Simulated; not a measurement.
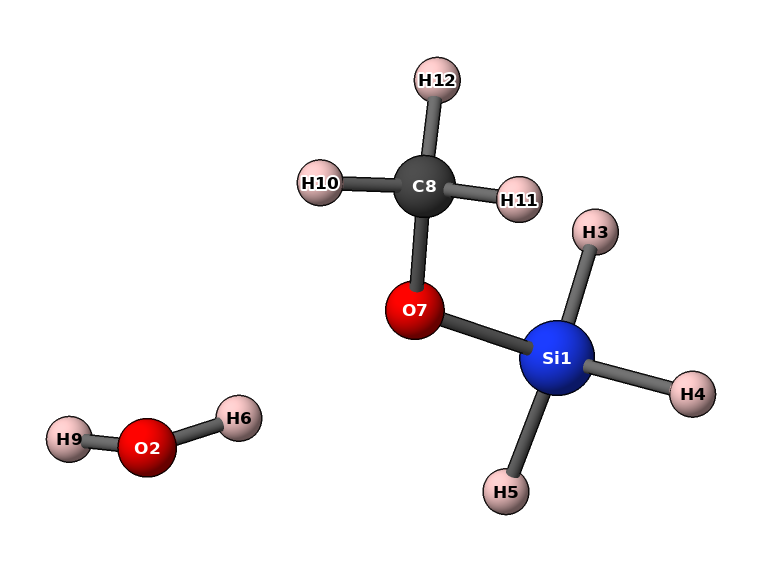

The questions are on Mulliken charges. The computed structure is the end point of a PBE0-D4/def2-TZVP optimisation. Level of theory: RKS PBE0-D4/def2-TZVP.

**Which atom carries the highest charge (most positive or least negative)?**

H6 (0.34 e).

**And the lowest?**

O2 (−0.66 e).

List the Mulliken charges.

| atom | value (e) |
| --- | --- |
| Si1 | 0.29 |
| O2 | −0.66 |
| H3 | −0.03 |
| H4 | −0.03 |
| H5 | −0.02 |
| H6 | 0.34 |
| O7 | −0.39 |
| C8 | −0.21 |
| H9 | 0.31 |
| H10 | 0.15 |
| H11 | 0.13 |
| H12 | 0.13 |

Mulliken values depend strongly on the basis set and can even reverse the polarity of a bond.

Time and hardware: the PBE0-D4/def2-TZVP vibrational analysis behind this (12 atoms in its input) needed 94 s on 4 threads of Arm Neoverse V2. The host was shared, so the time is rough. The program was a development build.
